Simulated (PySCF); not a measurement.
**doublet CH6Ge+ at 3 levels**

We compute a comparison of 3 runs (U-wB97X/def2-SVPD, UB3LYP/def2-SVPD, UM06-2X/def2-SVPD) of doublet CH6Ge+. Input form: a Python script.

Program for the calculation: PySCF 2.14.0.

**1. The system as given**

CH6Ge+: 8 atoms, total charge +1, spin state doublet. SMILES of the parent species: `[CH3][GeH3]`. The shape is that of a PBE0-D4/def2-TZVP optimisation. That shape belongs to the parent species and isn't relaxed for this state.

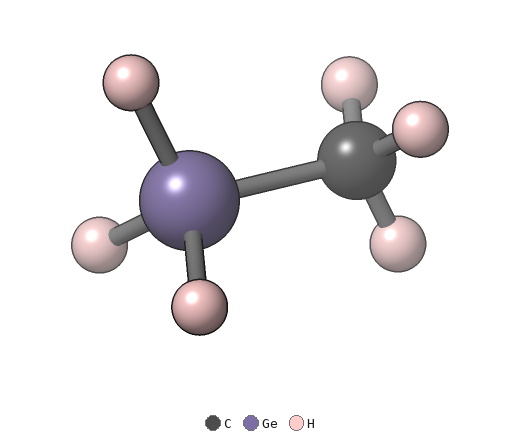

Viewed from a chosen angle; carbon dark grey, germanium purple, hydrogen pink.

**2. A single-point energy at U-wB97X/def2-SVPD (run 1)**

File job.py:

```python
from pyscf import gto, dft

molecule = gto.M(
    atom='''
C   -0.310900   0.190300  -0.971400
Ge   0.296900  -0.181900   0.846700
H   -1.380100   0.404200  -0.976500
H    0.218800   1.052200  -1.378400
H   -0.124600  -0.669400  -1.616000
H    0.030700   1.028200   1.760100
H    1.807100  -0.479600   0.857700
H   -0.445700  -1.401200   1.422100
''',
    verbose=4,
    max_memory=1860,
    spin=1,
    charge=1,
    basis='def2-svpd',
)

ks = dft.UKS(molecule)
ks.xc = 'wb97x'
ks.conv_tol = 1e-10
ks.grids.level = 5
ks.kernel()
if not ks.converged:
    ks = ks.newton().run(ks.mo_coeff, ks.mo_occ)

e_tot = ks.e_tot
print('E(%s) = %.9f' % ('WB97X', e_tot))
```

The run is started by

```sh
$ OMP_NUM_THREADS=1 python job.py
```

What it wrote:

```text
PySCF version 2.14.0

[... 56 lines left out ...]
WARN: HOMO -0.357067269107392 >= LUMO -0.357067269107391
[... 50 lines left out ...]
converged SCF energy = -2118.03816564495  <S^2> = 0.75423371  2S+1 = 2.0042292
E(WB97X) = -2118.038165645
```

It took 55 s on 1 thread of Arm Neoverse V1, shared host; peak memory 0.57 GiB.

**3. The energy at UB3LYP/def2-SVPD (run 2)**

File input.py:

```python
from pyscf import gto, dft

mol = gto.M(
    atom='''
C   -0.310900   0.190300  -0.971400
Ge   0.296900  -0.181900   0.846700
H   -1.380100   0.404200  -0.976500
H    0.218800   1.052200  -1.378400
H   -0.124600  -0.669400  -1.616000
H    0.030700   1.028200   1.760100
H    1.807100  -0.479600   0.857700
H   -0.445700  -1.401200   1.422100
''',
    basis='def2-svpd',
    spin=1,
    max_memory=1860,
    verbose=3,
    charge=1,
)

mf = dft.UKS(mol, xc='b3lyp')
mf.conv_tol = 1e-10
mf.grids.level = 5
mf.kernel()
if not mf.converged:
    mf = mf.newton().run(mf.mo_coeff, mf.mo_occ)

e_final = mf.e_tot
print('Final energy', e_final)
```

The run is started by

```sh
$ OMP_NUM_THREADS=1 python input.py
```

What it wrote:

```text
WARN: HOMO -0.349569718660719 >= LUMO -0.349569718660718

converged SCF energy = -2118.05833273099  <S^2> = 0.75296036  2S+1 = 2.0029582
Final energy -2118.058332730989
```

Run time: 95 s. Hardware: 1 thread of Arm Neoverse V1, shared host; peak memory 0.58 GiB.

**4. The energy at UM06-2X/def2-SVPD (run 3)**

File calc.py:

```python
from pyscf import gto, dft

mol = gto.M(
    atom='''
C     -0.587516     0.359615    -1.835680
Ge     0.561060    -0.343741     1.600031
H     -2.608011     0.763827    -1.845318
H      0.413472     1.988370    -2.604798
H     -0.235460    -1.264983    -3.053797
H      0.058015     1.943016     3.326107
H      3.414924    -0.906313     1.620818
H     -0.842251    -2.647884     2.687380
''',
    basis='def2-svpd',
    verbose=4,
    max_memory=1860,
    spin=1,
    charge=1,
    unit='bohr',
)

mf = dft.UKS(mol)
mf.xc = 'm06-2x'
mf.grids.level = 5
mf.conv_tol = 1e-10
mf.kernel()
if not mf.converged:
    mf = mf.newton().run(mf.mo_coeff, mf.mo_occ)

e_final = mf.e_tot
print('E(%s) = %.9f' % ('M06-2X', e_final))
```

The run is started by

```sh
$ OMP_NUM_THREADS=1 python calc.py
```

What it wrote:

```text
PySCF version 2.14.0

[... 58 lines left out ...]
WARN: HOMO -0.356606511400472 >= LUMO -0.356606511400471
[... 66 lines left out ...]
converged SCF energy = -2117.97067303798  <S^2> = 0.75368914  2S+1 = 2.0036857
E(M06-2X) = -2117.970673038
```

Wall time 2 min (1 thread of Arm Neoverse V1, shared host); peak memory 0.63 GiB.

**5. Overview of the runs**

| run | level | energy (Eh) | HOMO energy (eV) | LUMO energy (eV) | ⟨S²⟩ | wall time |
| --- | --- | --- | --- | --- | --- | --- |
| 1 | U-wB97X/def2-SVPD | -2118.038166 | -17.78 | -11.21 | 0.754 | 55 s |
| 2 | UB3LYP/def2-SVPD | -2118.058333 | -15.21 | -13.80 | 0.753 | 95 s |
| 3 | UM06-2X/def2-SVPD | -2117.970673 | -16.50 | -12.43 | 0.754 | 2 min |

**6. What came out**

```
                                 quantity           value
                      run 3: total energy  -2117.97067 Eh
run 3: HOMO energy (highest over α and β)       -16.50 eV
 run 3: LUMO energy (lowest over α and β)       -12.43 eV
                              run 3: ⟨S²⟩           0.754
```

What this shows: Totals of different functionals can't be ranked against each other. All runs together took 4.5 min, the longest 2 min.
